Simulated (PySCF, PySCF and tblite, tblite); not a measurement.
# C₄H₈S₂: a path driven as ring inversion, and NMR exchange

How fast is ring inversion in C₄H₈S₂ (`C1CSCSC1`), and when do the exchanging lines merge?

Programs: PySCF 2.14.0 with density-fitted response routines of our own, and tblite 0.8.0. All values are computed, except where a source is named. Atoms count from 0 throughout.

## (1) The molecule as given

14 atoms, charge 0, multiplicity 1; geometry from: force field or distance geometry start.

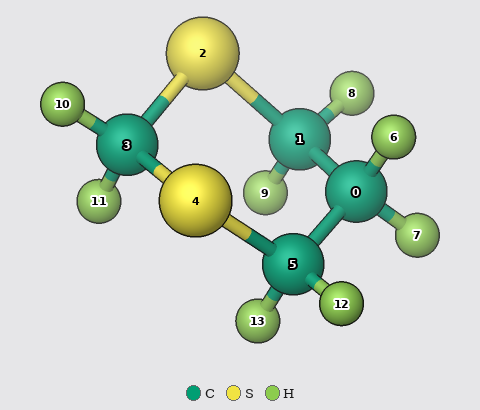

The starting geometry (carbon teal, sulfur yellow, hydrogen green), atoms numbered.

## (2) GFN2-xTB relaxation, start minimum

Job settings and geometry (Å):

```
{"job": {"xc": "GFN2-xTB", "basis": "xTB", "kind": "relax"}, "charge": 0, "multiplicity": 1}
C     -1.249400    -0.127800     0.122000
C     -0.397900    -1.272700    -0.382500
S      1.124600    -1.508300     0.612800
C      1.870800     0.120300     0.334100
S      0.861400     1.448700     1.022200
C     -0.614000     1.244900    -0.029400
H     -1.561800    -0.290600     1.160300
H     -2.178800    -0.118900    -0.460400
H     -0.961200    -2.211800    -0.314100
H     -0.121800    -1.135600    -1.418900
H      2.835900     0.123700     0.851300
H      2.058100     0.272000    -0.721000
H     -1.333000     2.019800     0.274600
H     -0.333400     1.436000    -1.073300
```

Launch:

```sh
$ OMP_NUM_THREADS=1 python ens_run.py task.json out
```

One launch serves the whole session.

What it wrote:

```text
step      E/eV     max force
  0    -520.50470    0.594
  1    -520.52010    0.241
  2    -520.52779    0.199
  3    -520.53523    0.185
  4    -520.53875    0.142
  5    -520.54070    0.103
  6    -520.54173    0.109
  7    -520.54257    0.087
  8    -520.54334    0.112
  9    -520.54407    0.089
 10    -520.54466    0.074
 11    -520.54517    0.071
 12    -520.54576    0.080
 13    -520.54652    0.103
 14    -520.54737    0.082
 15    -520.54803    0.057
 16    -520.54842    0.048
 17    -520.54869    0.045
 18    -520.54893    0.040
 19    -520.54911    0.026
 20    -520.54921    0.024
 21    -520.54927    0.020
 22    -520.54934    0.023
 23    -520.54940    0.020
 24    -520.54945    0.015
 25    -520.54948    0.018
 26    -520.54952    0.019
 27    -520.54958    0.025
 28    -520.54965    0.025
 29    -520.54969    0.015
 30    -520.54972    0.012
 31    -520.54973    0.010
 32    -520.54974    0.011
 33    -520.54976    0.010
 34    -520.54977    0.009
 35    -520.54978    0.010
 36    -520.54979    0.009
 37    -520.54980    0.009
 38    -520.54981    0.008
 39    -520.54982    0.008
 40    -520.54983    0.009
 41    -520.54984    0.007
 42    -520.54984    0.008
 43    -520.54985    0.008
 44    -520.54985    0.005
 45    -520.54985    0.002
```

It took 0.21 s on 1 thread of Arm Neoverse V2, shared host.

Relaxing gained 0.045 eV and moved the atoms by 0.05 Å on average (rms).

## (3) Relaxed scan, ring torsion 2 driven

Job settings and geometry (Å):

```
{"job": {"xc": "GFN2-xTB", "basis": "xTB", "coordinate": [["t", [1, 2, 3, 4], 1.0]], "kind": "drive"}, "charge": 0, "multiplicity": 1}
C     -1.261391    -0.127084     0.134275
C     -0.400445    -1.263295    -0.397904
S      1.101551    -1.523384     0.603922
C      1.844617     0.109848     0.349871
S      0.844912     1.466606     1.016554
C     -0.615199     1.237782    -0.052602
H     -1.462415    -0.291010     1.195128
H     -2.215325    -0.135023    -0.400785
H     -0.936611    -2.209787    -0.352448
H     -0.089396    -1.076731    -1.428008
H      2.792408     0.117981     0.880562
H      1.998905     0.270394    -0.716726
H     -1.300988     2.033501     0.233489
H     -0.301300     1.389729    -1.087494
```

What it wrote:

```text
point  coordinate     E/eV
  0     50.000     -520.50089
  1     36.200     -520.39390
  2     22.100     -520.27642
  3      7.700     -520.18341
  4     -6.900     -520.13964
  5    -21.500     -520.15428
  6    -35.800     -520.21783
  7    -50.000     -520.30469
  8    -63.600     -520.37500
```

It took 1.1 s on 1 thread of Arm Neoverse V2, shared host.

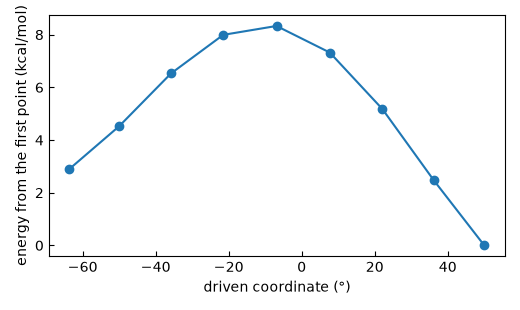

Energy along the scan.

## (4) Relaxed scan, ring torsion 5 driven

Job settings and geometry (Å):

```
{"job": {"xc": "GFN2-xTB", "basis": "xTB", "coordinate": [["t", [4, 5, 0, 1], 1.0]], "kind": "drive"}, "charge": 0, "multiplicity": 1}
C     -1.094661    -0.105712     0.252641
C     -0.426214    -1.257778    -0.493701
S      1.302254    -0.901079    -0.988289
C      1.787837     0.097365     0.430977
S      0.972113     1.733588     0.463321
C     -0.641872     1.255187    -0.253162
H     -0.889776    -0.173084     1.323763
H     -2.175659    -0.197126     0.120424
H     -0.422670    -2.166745     0.109215
H     -0.936153    -1.460244    -1.435070
H      1.560303    -0.443971     1.347895
H      2.856804     0.278202     0.355804
H     -1.326861     2.043969     0.051769
H     -0.544191     1.259758    -1.339717
```

What it wrote:

```text
point  coordinate     E/eV
  0    -67.900     -520.34207
  1    -54.600     -520.23878
  2    -41.000     -520.11939
  3    -27.100     -520.01377
  4    -12.900     -519.94831
  5      1.300     -520.33054
  6     14.900     -520.36751
  7     28.500     -520.38491
  8     41.800     -520.38318
  9     55.300     -520.35917
 10     69.600     -520.34851
```

It took 1.8 s on 1 thread of Arm Neoverse V2, shared host.

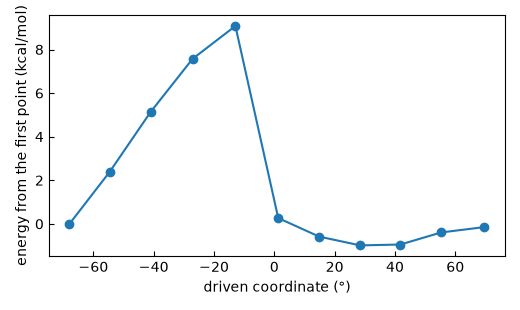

Energy along the scan.

## (5) Relaxed scan, ring torsion 2 driven

Job settings and geometry (Å):

```
{"job": {"xc": "GFN2-xTB", "basis": "xTB", "coordinate": [["t", [1, 2, 3, 4], 1.0]], "kind": "drive"}, "charge": 0, "multiplicity": 1}
C     -1.016391     0.102183    -0.478723
C     -0.598315    -1.281255     0.013514
S      1.006876    -1.285838     0.898575
C      1.843728    -0.008209    -0.057518
S      1.162333     1.662570     0.239091
C     -0.594895     1.209966     0.474113
H     -2.104226     0.111142    -0.583284
H     -0.592034     0.301913    -1.465543
H     -1.307521    -1.665305     0.746190
H     -0.527472    -1.988058    -0.814302
H      2.883193     0.013333     0.258840
H      1.776910    -0.249185    -1.117233
H     -0.730610     0.909173     1.513920
H     -1.146813     2.129272     0.288270
```

What it wrote:

```text
point  coordinate     E/eV
  0     57.600     -520.35017
  1     44.400     -520.27098
  2     30.900     -520.19250
  3     17.100     -520.14448
  4      3.300     -520.14462
  5    -10.500     -520.19757
  6    -24.200     -520.29222
  7    -37.600     -520.40537
  8    -50.600     -520.50505
  9    -63.100     -520.54940
```

Wall time 1.2 s (1 thread of Arm Neoverse V2, shared host).

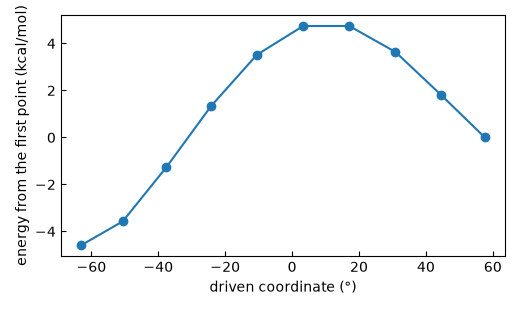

Energy along the scan.

## (6) Nudged elastic band, leg 1

Job settings and geometry (Å):

```
{"job": {"xc": "GFN2-xTB", "basis": "xTB", "kind": "neb"}, "charge": 0, "multiplicity": 1}
C     -1.261391    -0.127084     0.134275
C     -0.400445    -1.263295    -0.397904
S      1.101551    -1.523384     0.603922
C      1.844617     0.109848     0.349871
S      0.844912     1.466606     1.016554
C     -0.615199     1.237782    -0.052602
H     -1.462415    -0.291010     1.195128
H     -2.215325    -0.135023    -0.400785
H     -0.936611    -2.209787    -0.352448
H     -0.089396    -1.076731    -1.428008
H      2.792408     0.117981     0.880562
H      1.998905     0.270394    -0.716726
H     -1.300988     2.033501     0.233489
H     -0.301300     1.389729    -1.087494
```

What it wrote:

```text
image   E - E0 / eV
  0       0.0000
  1       0.0643
  2       0.2401
  3       0.4050
  4       0.3706
  5       0.2308
  6       0.1619
```

It took 1.2 s on 1 thread of Arm Neoverse V2, shared host.

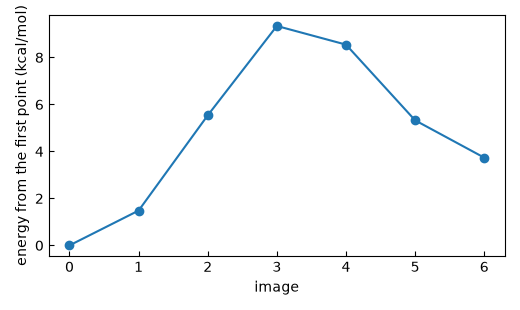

Energy along the band.

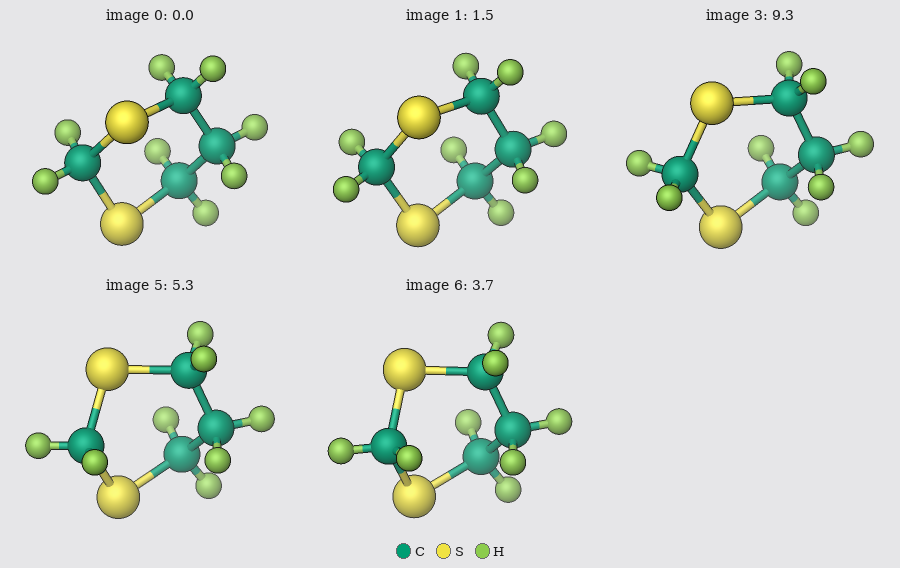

Images along the band, with energies in kcal/mol.

## (7) Saddle search, leg 1

Job settings and geometry (Å):

```
{"job": {"xc": "GFN2-xTB", "basis": "xTB", "kind": "saddle"}, "charge": 0, "multiplicity": 1}
C     -1.221688    -0.130334     0.217274
C     -0.536565    -1.276634    -0.497013
S      1.292792    -1.379634    -0.299253
C      1.926317     0.171359     0.445200
S      0.836450     1.584780     0.808178
C     -0.638717     1.213802    -0.190390
H     -1.137337    -0.245187     1.300292
H     -2.282824    -0.166691    -0.044254
H     -0.897268    -2.236397    -0.127130
H     -0.719723    -1.217018    -1.570954
H      2.366832    -0.111013     1.401472
H      2.708745     0.519073    -0.228473
H     -1.321168     2.032354     0.033409
H     -0.375847     1.241539    -1.248358
```

What it wrote:

```text
step      E/eV     max force
  0    -520.14483   0.0745
  1    -520.13822   0.0683
  2    -520.13853   0.0187
  3    -520.13854   0.0024
lowest wavenumbers (cm-1): -176.6 48.1 251.1 308.8 331.7 471.0
```

Wall time 1.2 s (1 thread of Arm Neoverse V2, shared host).

Point group C1; 1 imaginary mode, 177i cm⁻¹, carried by C3, S2, H11, H10. Steps downhill from it reached both ends.

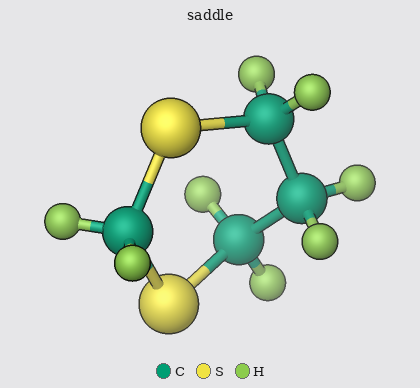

The saddle point.

## (8) Nudged elastic band, leg 2

Job settings and geometry (Å):

```
{"job": {"xc": "GFN2-xTB", "basis": "xTB", "kind": "neb"}, "charge": 0, "multiplicity": 1}
C     -1.094661    -0.105712     0.252641
C     -0.426214    -1.257778    -0.493701
S      1.302254    -0.901079    -0.988289
C      1.787837     0.097365     0.430977
S      0.972113     1.733588     0.463321
C     -0.641872     1.255187    -0.253162
H     -0.889776    -0.173084     1.323763
H     -2.175659    -0.197126     0.120424
H     -0.422670    -2.166745     0.109215
H     -0.936153    -1.460244    -1.435070
H      1.560303    -0.443971     1.347895
H      2.856804     0.278202     0.355804
H     -1.326861     2.043969     0.051769
H     -0.544191     1.259758    -1.339717
```

What it wrote:

```text
image   E - E0 / eV
  0       0.0000
  1       0.2253
  2       0.4441
  3       0.1386
  4       0.1952
  5       0.0085
  6       0.0000
```

Run time: 4.2 s. Hardware: 1 thread of Arm Neoverse V2, shared host; peak memory 0.2 GiB.

The run did not converge, so its numbers are no properties of the molecule.

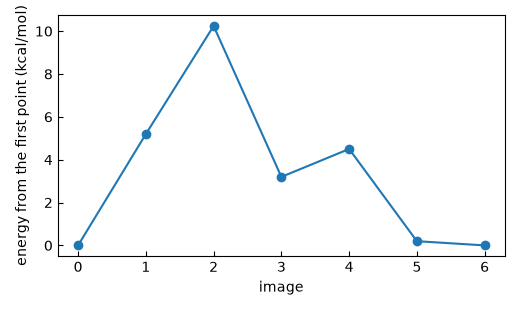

Energy along the band.

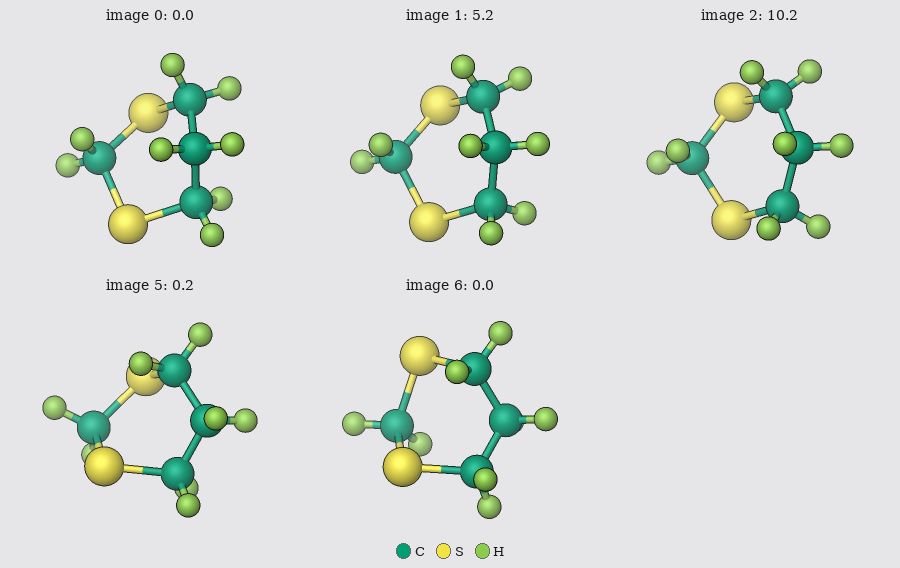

Images along the band, with energies in kcal/mol.

## (9) Saddle search, leg 2

Job settings and geometry (Å):

```
{"job": {"xc": "GFN2-xTB", "basis": "xTB", "kind": "saddle"}, "charge": 0, "multiplicity": 1}
C     -1.170505    -0.107261    -0.010705
C     -0.337063    -1.351752    -0.382350
S      1.415597    -1.174658    -0.854719
C      1.850957     0.114171     0.333195
S      1.161071     1.689529    -0.220460
C     -0.632316     1.336972    -0.054063
H     -1.509035    -0.274808     1.015193
H     -2.061669    -0.119307    -0.639214
H     -0.342682    -2.050853     0.454639
H     -0.775712    -1.853313    -1.244132
H      1.474917    -0.146131     1.320329
H      2.931845     0.219560     0.339845
H     -0.946739     1.855444     0.851948
H     -1.058667     1.862408    -0.909506
```

What it wrote:

```text
step      E/eV     max force
  0    -519.94831   0.2522
  1    -519.95066   0.0990
  2    -519.96373   0.1967
  3    -519.95408   0.0470
  4    -519.96294   0.0592
  5    -519.97300   0.0766
  6    -519.98380   0.0538
  7    -519.99916   0.0935
  8    -520.01503   0.1071
  9    -520.03062   0.0895
 10    -520.04784   0.1727
 11    -520.03737   0.0453
 12    -520.04785   0.0558
 13    -520.05786   0.0545
 14    -520.07081   0.0711
 15    -520.08266   0.0780
 16    -520.09343   0.0517
 17    -520.10388   0.1083
 18    -520.09833   0.0282
 19    -520.10432   0.0406
 20    -520.10950   0.0443
 21    -520.11391   0.0270
 22    -520.11822   0.0678
 23    -520.11598   0.0163
 24    -520.11837   0.0247
 25    -520.12026   0.0267
 26    -520.12172   0.0147
 27    -520.12288   0.0419
 28    -520.12234   0.0064
 29    -520.12297   0.0138
 30    -520.12339   0.0147
 31    -520.12366   0.0073
 32    -520.12375   0.0123
 33    -520.12378   0.0037
lowest wavenumbers (cm-1): -174.2 42.6 255.8 295.7 311.5 491.8
```

Run time: 4.8 s. Hardware: 1 thread of Arm Neoverse V2, shared host; peak memory 0.2 GiB.

Point group C1; 1 imaginary mode, 174i cm⁻¹, carried by C5, S4, H13, H12. It was not shown to link both ends.

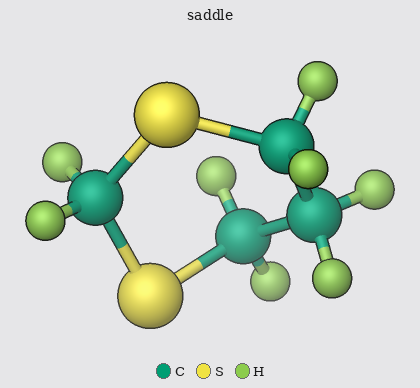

The saddle point.

## (10) Saddle search, leg 2

Job settings and geometry (Å):

```
{"job": {"xc": "GFN2-xTB", "basis": "xTB", "kind": "saddle"}, "charge": 0, "multiplicity": 1}
C     -1.184150    -0.105320    -0.039745
C     -0.337143    -1.355278    -0.360815
S      1.404035    -1.173292    -0.868437
C      1.859343     0.112955     0.316160
S      1.160704     1.689667    -0.219612
C     -0.630103     1.335308    -0.032721
H     -1.604873    -0.278277     0.953478
H     -2.022161    -0.101757    -0.738405
H     -0.319376    -2.015649     0.507826
H     -0.782771    -1.902599    -1.190476
H      1.502113    -0.146122     1.310844
H      2.940222     0.219407     0.304632
H     -0.912814     1.814660     0.905290
H     -1.073026     1.906297    -0.848019
```

What it wrote:

```text
step      E/eV     max force
  0    -519.94382   0.0273
  1    -519.95704   0.0960
  2    -519.94867   0.0347
  3    -519.95435   0.0486
  4    -519.96071   0.0500
  5    -519.96760   0.0489
  6    -519.97801   0.0523
  7    -519.98892   0.0720
  8    -520.00024   0.0705
  9    -520.01584   0.0800
 10    -520.03117   0.0819
 11    -520.04635   0.0560
 12    -520.06326   0.1169
 13    -520.05371   0.0395
 14    -520.06340   0.0520
 15    -520.07256   0.0518
 16    -520.08431   0.0492
 17    -520.09649   0.1039
 18    -520.08987   0.0309
 19    -520.09684   0.0424
 20    -520.10305   0.0452
 21    -520.10851   0.0300
 22    -520.11430   0.0679
 23    -520.11117   0.0196
 24    -520.11439   0.0270
 25    -520.11709   0.0284
 26    -520.11930   0.0164
 27    -520.12141   0.0428
 28    -520.12032   0.0102
 29    -520.12146   0.0153
 30    -520.12234   0.0166
 31    -520.12299   0.0094
 32    -520.12348   0.0254
 33    -520.12325   0.0042
lowest wavenumbers (cm-1): -178.5 61.7 253.5 297.9 310.9 494.3
```

Wall time 5.1 s (1 thread of Arm Neoverse V2, shared host); peak memory 0.2 GiB.

Point group C1; 1 imaginary mode, 178i cm⁻¹, carried by C5, S4, H13, H12. It was not shown to link both ends.

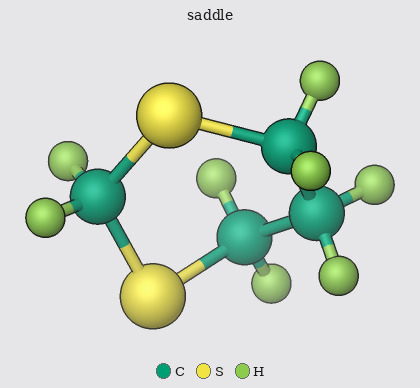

The saddle point.

## (11) Nudged elastic band, leg 4

Job settings and geometry (Å):

```
{"job": {"xc": "GFN2-xTB", "basis": "xTB", "kind": "neb"}, "charge": 0, "multiplicity": 1}
C     -1.016391     0.102183    -0.478723
C     -0.598315    -1.281255     0.013514
S      1.006876    -1.285838     0.898575
C      1.843728    -0.008209    -0.057518
S      1.162333     1.662570     0.239091
C     -0.594895     1.209966     0.474113
H     -2.104226     0.111142    -0.583284
H     -0.592034     0.301913    -1.465543
H     -1.307521    -1.665305     0.746190
H     -0.527472    -1.988058    -0.814302
H      2.883193     0.013333     0.258840
H      1.776910    -0.249185    -1.117233
H     -0.730610     0.909173     1.513920
H     -1.146813     2.129272     0.288270
```

What it wrote:

```text
image   E - E0 / eV
  0       0.0000
  1       0.0756
  2       0.2163
  3       0.2451
  4       0.0622
  5      -0.1016
  6      -0.1619
```

Wall time 1.2 s (1 thread of Arm Neoverse V2, shared host); peak memory 0.2 GiB.

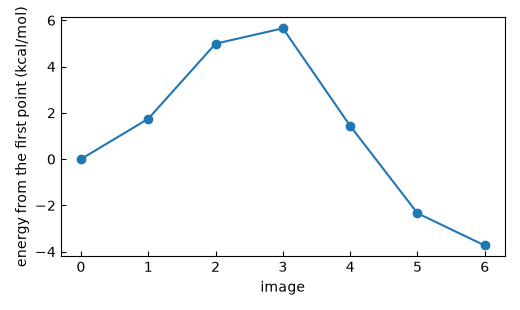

Energy along the band.

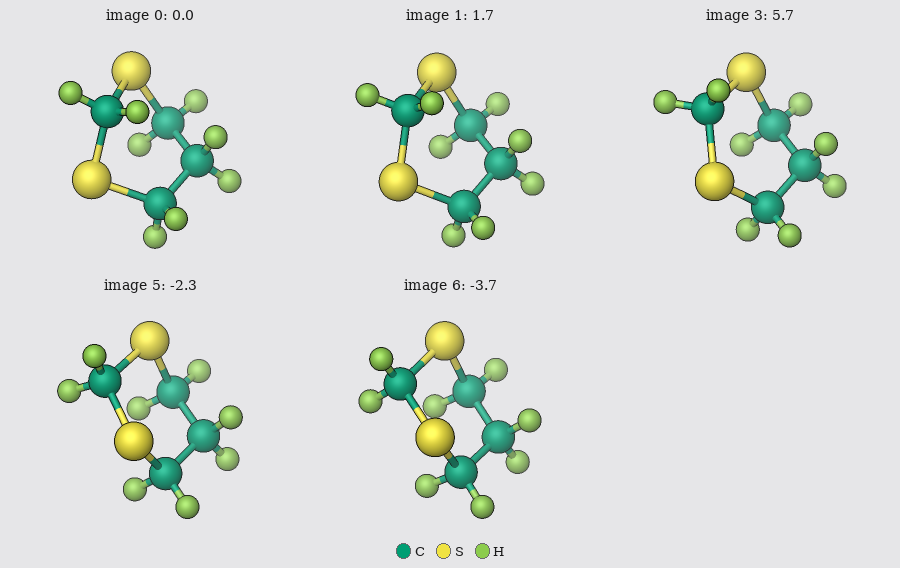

Images along the band, with energies in kcal/mol.

## (12) Saddle search, leg 4

Job settings and geometry (Å):

```
{"job": {"xc": "GFN2-xTB", "basis": "xTB", "kind": "saddle"}, "charge": 0, "multiplicity": 1}
C     -1.133616     0.078839    -0.480070
C     -0.705753    -1.285715     0.014874
S      1.112801    -1.563504     0.081488
C      1.978596     0.049460    -0.021314
S      1.087647     1.640519    -0.064847
C     -0.604450     1.182478     0.422167
H     -2.226869     0.103554    -0.488931
H     -0.781772     0.245141    -1.500409
H     -1.088973    -1.461594     1.021776
H     -1.068266    -2.073510    -0.644953
H      2.656718     0.074460     0.831313
H      2.554187     0.018775    -0.946601
H     -0.610947     0.885562     1.471683
H     -1.169301     2.105533     0.303823
```

What it wrote:

```text
step      E/eV     max force
  0    -520.14281   0.0475
  1    -520.13825   0.0761
  2    -520.13851   0.0071
  3    -520.13852   0.0051
  4    -520.13739   0.1037
  5    -520.13854   0.0077
  6    -520.13854   0.0000
lowest wavenumbers (cm-1): -176.4 48.3 251.3 308.8 331.8 471.0
```

Wall time 1.5 s (1 thread of Arm Neoverse V2, shared host); peak memory 0.2 GiB.

Point group C1; 1 imaginary mode, 176i cm⁻¹, carried by C3, S2, H10, H11. Steps downhill from it reached both ends.

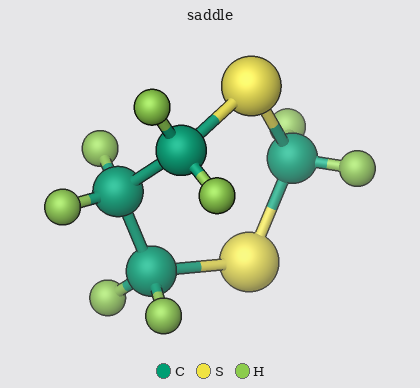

The saddle point.

(Part 1 of 2 ends here.)
